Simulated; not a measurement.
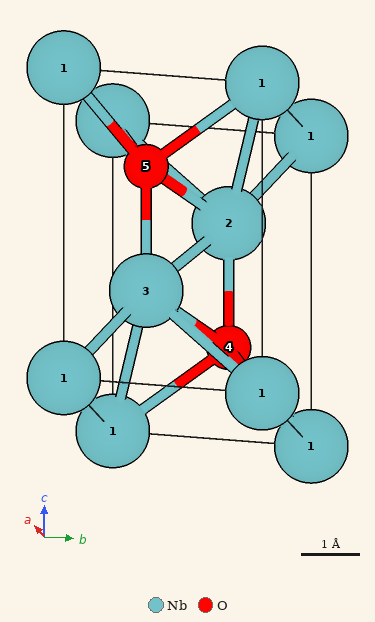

*The input geometry (ball-and-stick view of the cell of the calculation, seen at an oblique angle; atoms are numbered from 1 in the order of the input).*

Near neighbours in the crystal (not all of them lie inside the picture): Nb has 6 Nb at 2.85 Å and 6 O at 2.47 Å; Nb has 6 Nb at 2.62 to 2.85 Å and 4 O at 2.15 to 2.22 Å; O has 7 Nb at 2.15 to 2.47 Å.

**Single-point calculation of Nb3O2**

System: Nb3O2 (P-3m1, 5 atoms in the cell).
Method: DFT PBE, scalar-relativistic, plane waves, PAW, spin-polarised.

The structure was built on a prototype by a generator; it need not be a known phase. It belongs to a series of runs on one base structure; here: anti-A-type sesquioxide type (P-3m1, No. 164). Figures and captions count atoms from 1; the log counts them from 0 in places.

### The input
```yaml
crystal:
  lattice:
    - [3.5697009495, 0.0, 0.0]
    - [-1.7848504747, 3.0914517062, 0.0]
    - [0.0, 0.0, 5.5538748275]
  atoms:
    - { symbol: Nb, position: [0.0, 0.0, 0.0] }
    - { symbol: Nb, position: [0.3333333333, 0.6666666667, 0.645] }
    - { symbol: Nb, position: [0.6666666667, 0.3333333333, 0.355] }
    - { symbol: O, position: [0.3333333333, 0.6666666667, 0.245] }
    - { symbol: O, position: [0.6666666667, 0.3333333333, 0.755] }
basis:
  ecutwfc: 420
kpoints:
  mp_grid: { grid: [6, 6, 4] }
hamiltonian:
  xc: pbe
scf:
  occupations: { method: gaussian, width: 0.1 }
  lower_state_search: "off"
output:
  forces: true
  stress: true
  eigenvalues: true
  populations: true
magnetization:
  spin_polarized: true
```

Hardware: 1 thread of Intel Xeon (Granite Rapids), 192 GiB of memory available, shared host.

Launch command:
```bash
dft run input.yaml --threads 1 --pin off --max-ram 2560MiB --backend cpu --events-out ev --progress --plain --runs-dir out
```

### What the program printed
```
band count auto-derived: 35 (N_el = 51.0; filled up to band 26; 31 by the electrons, moments and atoms)
Engine: dft, x86_64-unknown-linux-gnu
Pseudopotentials: kind: paw
Pseudopotential: Nb, paw, valence charge 13, recommended cutoff 420 eV (normal), Nb.paw
Pseudopotential: O, paw, valence charge 6, recommended cutoff 420 eV (normal), O.paw
Functional definition: PBE
  parameter kappa = 0.804
  parameter beta = 0.06672455060314922
  exchange = pbe_x(kappa = kappa, mu = beta*pi^2/3)
  correlation = pbe_c(beta = beta)
Crystal: 5 atoms, lattice volume = 61.290 Å³
Basis set: ecut = 420 eV, 1153 PW (Γ), exchange–correlation on 48×48×80 points (8 copies of the dense FFT grid, shifted against one another)
Bands: 35, of which v1, the nominal top of the filled ones, is band 26 counted from 1 (25 counted from 0)
Symmetry: 12 space group operations
Space group: P-3m1 (ITA 164), of the structure as read, at distance tolerance 3.9e-5 Å
k-points: 24 of 144
Non-local potential: Nb, projectors of the file, l = 0: 3, l = 1: 2, l = 2: 2, l = 3: 1
Non-local potential: O, projectors of the file, l = 0: 2, l = 1: 2, l = 2: 1
PAW form: soft (Blöchl's): semilocal exchange-correlation on the pseudo side does not see the compensation charge
PAW one-centre angular grid: Nb, 590 points (default); XC on 64 Gauss nodes
PAW one-centre angular grid: O, 110 points (default); XC on 64 Gauss nodes
Initial density: superposition of atomic densities (chi_scale 0.1, normalization cell, long waves kept (reshape's long-wave potential 0.04 eV rms))
Initial wavefunctions: pseudopotential atomic-orbital guess
Functional: x = pbe(κ = 0.804, μ = 0.2195149727645171), c = pbe(β = 0.06672455060314922)
SCF iter   1: F=—  HF=-14790.473828 eV  |F-HF|=—  |Δ(HF+E_count)|=         —  Δρ=5.54e-2 (↑5.54e-2 ↓5.54e-2)  dr2=8.00e0  dr2_m=0.00e0  M=0.000 μB ∫|m|=0.000 μB  β_m=0.30  ethr=3.10e-3  ⟨swp⟩=5.5  Hψ=3512  notcnv=0
preconditioner: auto → Kerker (q_TF=auto, 2.646 Å⁻¹)  [metal: Δε(μ)=0.051 eV  Ē_g=8.985 eV  σ=0.100 eV  W_gap=0.27  n_scr=22 (ndim 8)  ℏωp=24.6 eV  f_vac=0.000  D(μ)=3.81/eV (n_scr^D=34)]
spin=Collinear: Kerker preconditioning applied to the charge; magnetization (m = ρ↑ − ρ↓) channel mixes plain (no charge-response kernel on spin).
SCF iter   2: F=—  HF=-14789.393726 eV  |F-HF|=—  |Δ(HF+E_count)|=    1.08e0  Δρ=2.58e-2 (↑2.58e-2 ↓2.58e-2)  dr2=1.61e0  dr2_m=0.00e0  M=0.000 μB ∫|m|=0.000 μB  β_m=0.39  ethr=3.10e-3  ⟨swp⟩=2.0  Hψ=1529  notcnv=0  defer=51
SCF iter   3: F=—  HF=-14785.809968 eV  |F-HF|=—  |Δ(HF+E_count)|=    3.58e0  Δρ=5.24e-2 (↑5.24e-2 ↓5.13e-2)  dr2=3.13e-1  dr2_m=1.47e0  M=4.813 μB ∫|m|=4.813 μB  ethr=3.10e-3  ⟨swp⟩=2.0  Hψ=1172  notcnv=0  defer=51
Mixer restart at iter 3: flushing history
SCF iter   4: F=—  HF=-14788.516315 eV  |F-HF|=—  |Δ(HF+E_count)|=         —  Δρ=3.27e-2 (↑3.27e-2 ↓3.19e-2)  dr2=3.17e-1  dr2_m=5.16e-1  M=1.994 μB ∫|m|=1.998 μB  β_m=0.39  ethr=6.13e-4  ⟨swp⟩=3.5  Hψ=3658  notcnv=0  defer=113
SCF iter   5: F=—  HF=-14788.789057 eV  |F-HF|=—  |Δ(HF+E_count)|=   2.73e-1  Δρ=2.57e-2 (↑2.57e-2 ↓2.52e-2)  dr2=1.65e-1  dr2_m=3.22e-1  M=1.470 μB ∫|m|=1.475 μB  β_m=0.54  ethr=6.13e-4  ⟨swp⟩=1.3  Hψ=1889  notcnv=0  defer=76
SCF iter   6: F=—  HF=-14789.214744 eV  |F-HF|=—  |Δ(HF+E_count)|=   4.26e-1  Δρ=6.48e-3 (↑6.48e-3 ↓6.05e-3)  dr2=2.56e-2  dr2_m=1.89e-2  M=0.291 μB ∫|m|=0.308 μB  β_m=0.72  ethr=3.23e-4  ⟨swp⟩=2.1  Hψ=2790  notcnv=0  defer=76
SCF iter   7: F=—  HF=-14789.241482 eV  |F-HF|=—  |Δ(HF+E_count)|=   2.67e-2  Δρ=1.93e-3 (↑1.71e-3 ↓1.93e-3)  dr2=2.00e-3  dr2_m=1.39e-3  M=-0.002 μB ∫|m|=0.035 μB  β_m=0.80  ethr=5.02e-5  ⟨swp⟩=2.2  Hψ=2533  notcnv=0  defer=79
Mixer restart at iter 7: flushing history
SCF iter   8: F=—  HF=-14789.242648 eV  |F-HF|=—  |Δ(HF+E_count)|=         —  Δρ=3.20e-4 (↑3.20e-4 ↓3.20e-4)  dr2=2.72e-4  dr2_m=0.00e0  M=0.000 μB ∫|m|=0.000 μB  β_m=0.80  ethr=3.93e-6  ⟨swp⟩=5.0  Hψ=2101  notcnv=0  defer=24
SCF iter   9: F=—  HF=-14789.242628 eV  |F-HF|=—  |Δ(HF+E_count)|=   2.00e-5  Δρ=1.55e-4 (↑1.55e-4 ↓1.55e-4)  dr2=7.78e-5  dr2_m=0.00e0  M=0.000 μB ∫|m|=0.000 μB  β_m=0.90  ethr=5.33e-7  ⟨swp⟩=1.0  Hψ=1033  notcnv=0  defer=24
SCF iter  10: F=—  HF=-14789.242553 eV  |F-HF|=—  |Δ(HF+E_count)|=   7.53e-5  Δρ=1.56e-4 (↑1.56e-4 ↓1.56e-4)  dr2=6.61e-5  dr2_m=0.00e0  M=0.000 μB ∫|m|=0.000 μB  β_m=0.73  ethr=1.53e-7  ⟨swp⟩=2.0  Hψ=1091  notcnv=0  defer=24
SCF iter  11: F=—  HF=-14789.242542 eV  |F-HF|=—  |Δ(HF+E_count)|=   1.10e-5  Δρ=1.63e-5 (↑1.63e-5 ↓1.63e-5)  dr2=1.14e-6  dr2_m=0.00e0  M=0.000 μB ∫|m|=0.000 μB  β_m=0.85  ethr=1.30e-7  ⟨swp⟩=2.0  Hψ=974  notcnv=0  defer=24
SCF iter  12: F=—  HF=-14789.242542 eV  |F-HF|=—  |Δ(HF+E_count)|=   1.53e-7  Δρ=1.05e-5 (↑1.05e-5 ↓1.05e-5)  dr2=2.55e-7  dr2_m=0.00e0  M=0.000 μB ∫|m|=0.000 μB  β_m=0.76  ethr=2.24e-9  ⟨swp⟩=2.0  Hψ=1100  notcnv=0  defer=24
SCF iter  13: F=-14789.242542 eV  HF=-14789.242542 eV  |F-HF|=1.08e-8  |Δ(HF+E_count)|=   4.55e-8  Δρ=2.27e-6 (↑2.27e-6 ↓2.27e-6)  dr2=1.94e-8  dr2_m=0.00e0  M=0.000 μB ∫|m|=0.000 μB  ethr=1.96e-10  ⟨swp⟩=8.4  Hψ=2880  notcnv=0
SCF 1 converged in 13 iterations: F = -14789.242542 eV  dr2 = 1.94e-8
  greatest PAW one-centre occupation: 0.998 electrons in one spin orbital (limit 2), on the Nb atom at site 2 (counted from 0), in its partial waves of l = 0
```

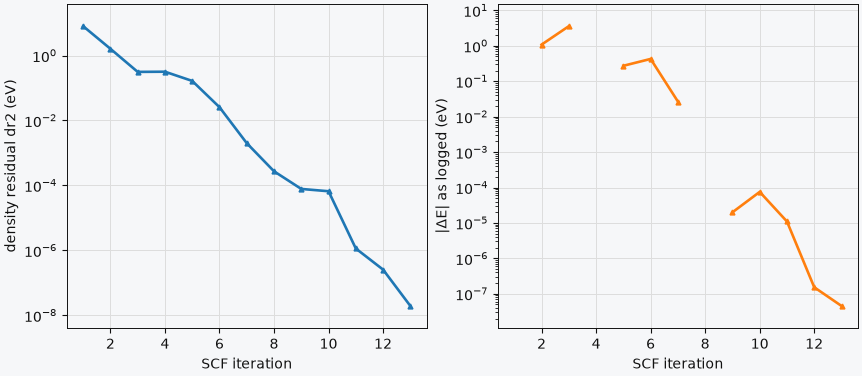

*Convergence of the self-consistent field: density residual dr2 and size of the energy change against the SCF iteration.*

The residual falls almost steadily, with no more than small rises.

```
SCF converged after 13 iterations
Magnetization: 0.0000 μB (25.5000 up, 25.5000 down)
Absolute magnetization: 0.0000 μB (∫|ρ↑−ρ↓|)
Spin contamination: 0.0000 ħ² per cell (⟨S²⟩ above its minimum at these occupations)
Per-site moments (μB) at R_I (Å): [(0.0, 1.0187239306123193), (0.0, 0.8867137409504732), (0.0, 0.8867137409504732), (0.0, 0.8867137409504732), (0.0, 0.8867137409504732)]
Free energy (F): -14789.242542 eV
Harris-Foulkes:  -14789.242542 eV  (|F-HF|=1.08e-8)
Internal energy: -14789.226259 eV  (E = F + TS)
E sigma→0 (E₀):  -14789.234400 eV
Entropy (-TS):   -0.016283 eV (-3.257 meV/atom)
Fermi energy:    19.697735 eV
--- Per-component energies (eV) ---
  E_band       = -102.465766
  E_kinetic    = 1551.405657
  E_local      = -2519.244740  (includes V_loc(G=0)·N_el)
  E_nonlocal   = 461.249459
  E_hartree    = 816.116263
  E_xc         = -677.685631
  E_vxc        = -832.331708  (∫ρ·V_xc dr)
  E_paw        = -9538.093586  (= ΣΔE_a)
  E_vpaw       = -395.782467  (= ΣTr[D̂ρ^β])
  E_aug_tail   = 0.004831  (compensation charges beyond the density's cutoff)
  E_ewald      = -4882.978511
  E_smearing   = -0.016283  (= −TS)
  E_closure    = -0.000000  (closes the sum)
  Σ components = -14789.242542   (vs F -14789.242542, Δ=0.00e0)
--- Forces (eV/Å), atoms counted from 1 ---
  atom   1  Nb     0.00000000     0.00000000    -0.00000000
  atom   2  Nb     0.00000000    -0.00000000     3.22209576
  atom   3  Nb    -0.00000000     0.00000000    -3.22209576
  atom   4  O     -0.00000000     0.00000000    -0.15786446
  atom   5  O      0.00000000     0.00000000     0.15786446
  max |Σ_I F_I| component: 4.16e-17 eV/Å
--- Stress (GPa, compression-positive) ---
        8.828599       0.000000      -0.000000
       -0.000000       8.828599       0.000000
       -0.000000      -0.000000      39.244925
  P = ⅓ Tr σ = 18.9674 GPa (189.674 kbar)
--- Band table (eV; the first three rows and the last of 48) ---
  k-point 0 ↑: bands = ["-36.1798", "-35.9422", "-35.6382", "-12.5136", "-12.4705", "-12.3989", "-12.3989", "-12.1797", "-12.1797", "-11.6598", "-11.6598", "-11.4105", "-2.0134", "-1.4755", "11.4198", "11.4198", "11.4982", "11.4982", "11.5362", "12.1240", "15.9711", "15.9711", "16.7119", "17.8936", "20.9230", "20.9230", "20.9796", "20.9796", "21.0005", "21.0005", "21.0349", "21.9743", "21.9743", "22.0887", "22.7761"]
  k-point 1 ↑: bands = ["-36.1518", "-35.9880", "-35.6204", "-12.6871", "-12.4370", "-12.4370", "-12.1935", "-12.1115", "-12.1115", "-11.6906", "-11.6906", "-11.5281", "-1.9094", "-1.5276", "10.7780", "11.0483", "11.0483", "11.9158", "11.9158", "12.6124", "16.3824", "16.3824", "17.1922", "18.4442", "19.2562", "19.2562", "20.1223", "20.2092", "20.2092", "21.6230", "21.6230", "21.8723", "22.8989", "23.8139", "23.8139"]
  k-point 2 ↑: bands = ["-36.0786", "-36.0766", "-35.6050", "-12.7533", "-12.4645", "-12.4645", "-12.0459", "-12.0459", "-11.9069", "-11.7624", "-11.7294", "-11.7294", "-1.7195", "-1.6653", "10.3427", "10.8898", "10.8898", "12.1236", "12.1236", "12.7742", "17.3821", "17.3821", "17.7042", "17.7042", "18.0787", "18.4456", "19.8467", "19.8467", "19.9614", "21.4366", "21.8674", "21.8674", "22.5121", "24.3539", "24.3539"]
  k-point 23 ↓: bands = ["-36.0299", "-35.8372", "-35.8372", "-13.0286", "-13.0286", "-12.9267", "-12.0742", "-12.0742", "-11.9432", "-11.6920", "-11.5268", "-11.5268", "-1.3526", "-1.3526", "11.7319", "11.7319", "11.7640", "12.1356", "12.1356", "12.9177", "15.9891", "17.5176", "17.6879", "17.6879", "17.9610", "20.3664", "20.3664", "21.1219", "21.1219", "21.6899", "21.9220", "21.9220", "22.5598", "22.5598", "23.7233"]
--- Löwdin populations: 5 sites ---
  site symbol       q [e]    m [muB]
     0     Nb     12.5804     0.0000
     1     Nb     12.5983     0.0000
     2     Nb     12.5983     0.0000
     3      O      6.5068     0.0000
     4      O      6.5068     0.0000
  spilling = 0.004106 (of n_electrons = 51.000000)
```

### File populations.tsv
```
# site	symbol	l	j	q_up	q_dn
# orbitals = lowdin
# n_electrons = 51.000000
# spilling = 0.004106
0	Nb	0_4S	-	0.958358	0.958358
0	Nb	0_5S	-	0.229688	0.229688
0	Nb	1_4P	-	2.984702	2.984702
0	Nb	2_4D	-	2.117476	2.117476
1	Nb	0_4S	-	0.947615	0.947615
1	Nb	0_5S	-	0.254461	0.254461
1	Nb	1_4P	-	2.980335	2.980335
1	Nb	2_4D	-	2.116733	2.116733
2	Nb	0_4S	-	0.947615	0.947615
2	Nb	0_5S	-	0.254461	0.254461
2	Nb	1_4P	-	2.980335	2.980335
2	Nb	2_4D	-	2.116733	2.116733
3	O	0_2S	-	0.860107	0.860107
3	O	1_2P	-	2.393289	2.393289
4	O	0_2S	-	0.860107	0.860107
4	O	1_2P	-	2.393289	2.393289
```

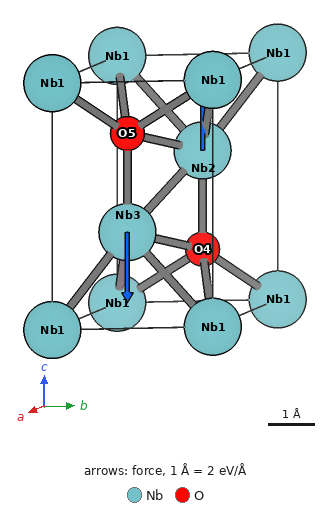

*Forces on the atoms as blue arrows (ball-and-stick view of the cell of the calculation, seen slightly off an axis; atoms are numbered from 1 in the order of the input); the smallest are left out.*

The largest act on Nb2, Nb3 (3.22 eV/Å). The geometry is not a stationary point of this energy.

### Results in brief

| quantity | value |
| --- | --- |
| outcome | converged |
| space group (tolerance 0.01 Å) | P-3m1 (164) |
| electrons treated | 51 |
| free energy | −14789.2425 eV |
| Fermi energy | 19.698 eV |
| gap on the k-point mesh | none (metallic) |
| net moment of the cell | 0.00 μB |
| integrated absolute moment | 0.00 μB |
| pressure | 18.97 GPa |
| largest force (length of the vector) | 3.222 eV/Å |
| wall time | 2.7 s |
| peak memory | 0.39 GiB |

The program warns: spin is on but no starting moments are given.
